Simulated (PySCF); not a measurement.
# GeH$_{2}$, SMILES `[GeH2]`: electronic structure

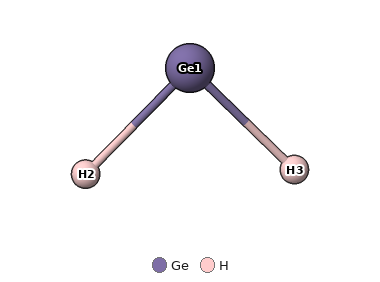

The molecule, with its atoms numbered as below. No frequency check shows the geometry to be a minimum.

Geometry (Å), atoms numbered from 1:

```
Ge1     -0.0689    0.0001    0.0000
H2       1.1016   -1.1016    0.0000
H3       1.1037    1.0996    0.0000
```

### 1. In an electric field

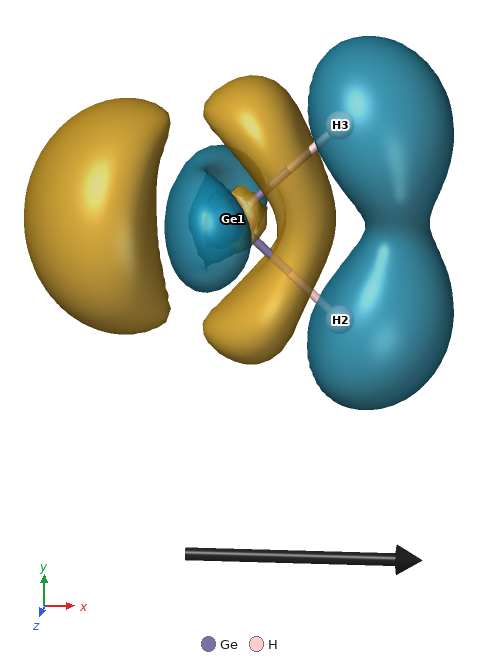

Change of the electron density in a uniform field of 0.26 V/Å along +x (arrow), surfaces at ±0.0015 e/Å³ (yellow: gain, teal: loss).

Computed with PySCF, HF/aug-cc-pVDZ, geometry: GFN2-xTB.

The field was applied in both directions; the picture shows the one opposite to the script's first.

> How large is the response?

The induced dipole is 0.54 D (along the field); α along this axis, from the fields in both directions, is 42 bohr³ (6.3 Å³).

### 2. Removing or adding an electron

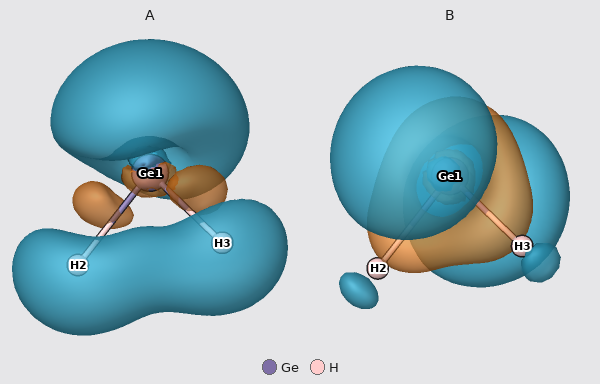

The two Fukui functions at ±0.02 e/Å³ (light blue positive, orange negative).

PySCF calculation, BLYP/6-311G**, gas phase; geometry: GFN2-xTB. This is a single-reference result, which may miss multireference character in this system.

> Which panel is f⁻ (electron removed) and which f⁺ (electron added)?

A is f⁻, B is f⁺. f⁻ (Hirshfeld-condensed) is largest on Ge1 (0.65); the vertical ionisation energy is 9.53 eV. f⁺ (Hirshfeld-condensed) is largest on Ge1 (0.81); the vertical electron affinity is 0.86 eV (the stability of the anion's solution wasn't checked; the anion's highest orbital has positive energy, so this value and f⁺ depend on the basis).

> What chemical potential and hardness follow from the two energies?

μ = −(I + A)/2 = −5.20 eV and η = I − A = 8.66 eV.

### 3. Stretching a bond

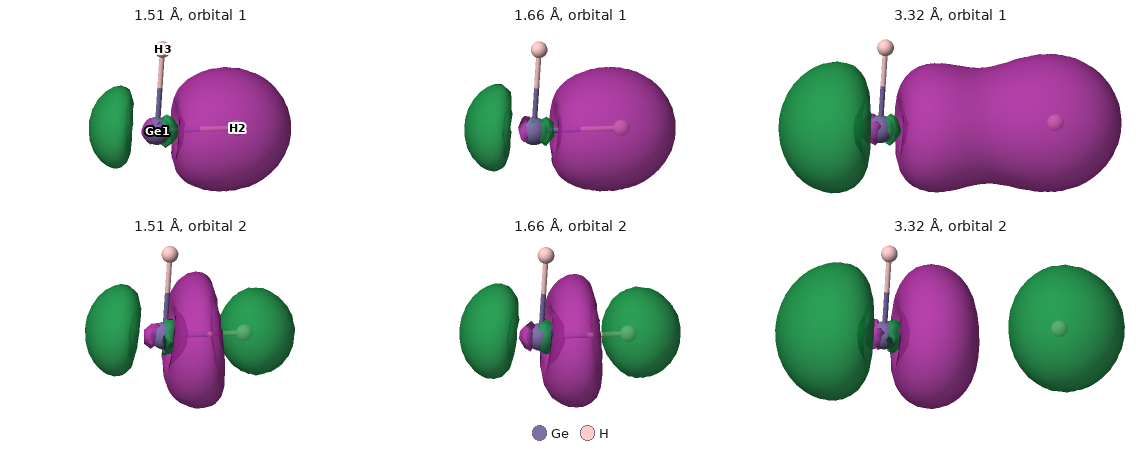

Rigid stretch of the Ge1–H2 bond. The two CASSCF(2,2) natural orbitals nearest half filling (orbital 1 the more occupied).

Computed with PySCF, def2-SVP basis, geometry: GFN2-xTB.

> How do the occupations change along the stretch?

1.51 Å: 1.98 and 0.02; 1.66 Å: 1.97 and 0.03; 3.32 Å: 1.46 and 0.54. At the longest distance computed (4.23 Å) they are 1.16 and 0.84, and the effective number of unpaired electrons is 1.9.

UHF already breaks spin symmetry near equilibrium here (⟨S²⟩ = 0.16 at 1.66 Å), for reasons apart from this bond.

> How much energy does the stretch cost?

By CASSCF, 2.7 eV from the lowest point of the scan (1.66 Å) to 4.23 Å; RHF gives 5.5 eV from its own lowest point. The fragments aren't relaxed and dynamic correlation is missing, so this isn't a bond dissociation energy.

The PySCF runs shown took 1.3 s, 24 s and 28 s on 1 thread of Arm Neoverse V1, with other jobs on the host.
